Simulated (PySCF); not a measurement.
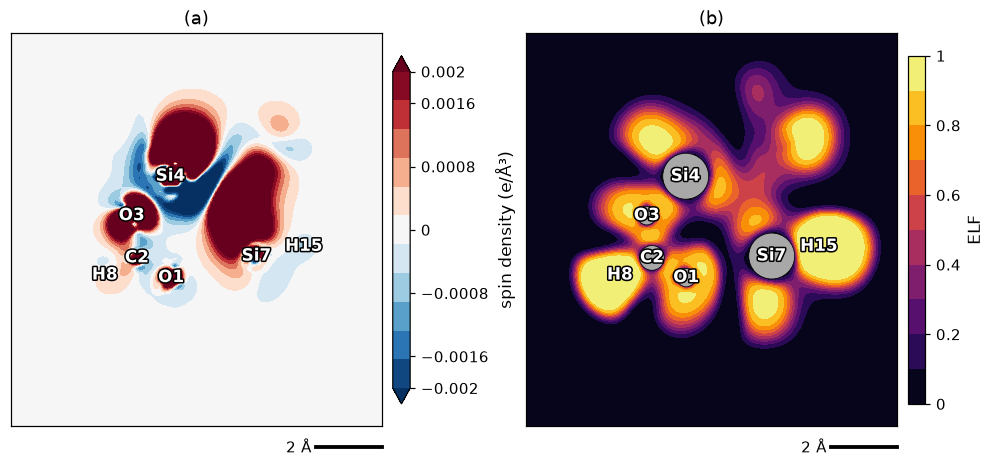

The picture shows: CH8O2PSi3 (SMILES O=CO[SiH]P([SiH3])[SiH3]) (doublet). (a) spin density; (b) electron localisation function on the plane of atoms O1, C2 and O3. Grey discs cover the atomic cores in the ELF map.

Geometry: GFN2-xTB.

These are results of UKS B3LYP, pcH-1 on C H O P Si, non-relativistic, mean-field spin-orbit, GIAO in PySCF, not measurements.

Input file:

```
{"job": {"kind": "epr", "basis": "pcH-1"}, "charge": 0, "multiplicity": 2}
O      1.900712     1.529717    -0.695821
C      2.742992     0.885551    -0.125505
O      2.584085    -0.262958     0.453526
Si     1.175372    -1.186051     0.586171
P     -0.561699     0.162689     0.769126
Si    -2.214084    -1.328433     0.740342
Si    -0.727641     1.263743    -1.190153
H      3.788158     1.236744    -0.040132
H      1.545494    -1.765199     1.883657
H     -1.903437    -2.299642     1.787189
H     -2.335583    -2.019185    -0.544166
H     -3.445368    -0.602471     1.041285
H      0.004761     0.567568    -2.241952
H     -0.393892     2.653996    -0.934743
H     -2.164286     1.171921    -1.510735
```

Launched as:

```sh
OMP_NUM_THREADS=1 python probes_run.py task.json out
```

Question: What does the map show?

Answer:
- Atoms in the plane: O, C, Si and H.
- C–O (1.20 Å): the ELF peaks at about 0.85 between the atoms (a short, multiple covalent bond).
- Si–O (1.69 Å): the ELF peaks at about 0.85 between the atoms (a shared but strongly polarised pair).
- C–H (1.11 Å): the ELF climbs to about 1 towards the hydrogen, as it does in any bond to H: an ordinary covalent bond to hydrogen.
- C–O (1.30 Å): the ELF peaks at about 0.85 between the atoms; a polar covalent bond.
- Si–H (1.47 Å): the ELF climbs to about 1 towards the hydrogen.
- The ELF also peaks beside O1 and O3, away from the bonds: non-bonding electrons, paired or unpaired.
- The unpaired spin (1 electron) lies mostly on Si4 (about 0.6) and P5 (about 0.2), in electrons by Hirshfeld's partition.

The PySCF run behind this (15 atoms in its input) took 4.3 min (wall time) on one thread of Intel Xeon at 2.5 GHz, with a peak memory of 1.1 GiB. The host was shared with other jobs, which can slow a run.
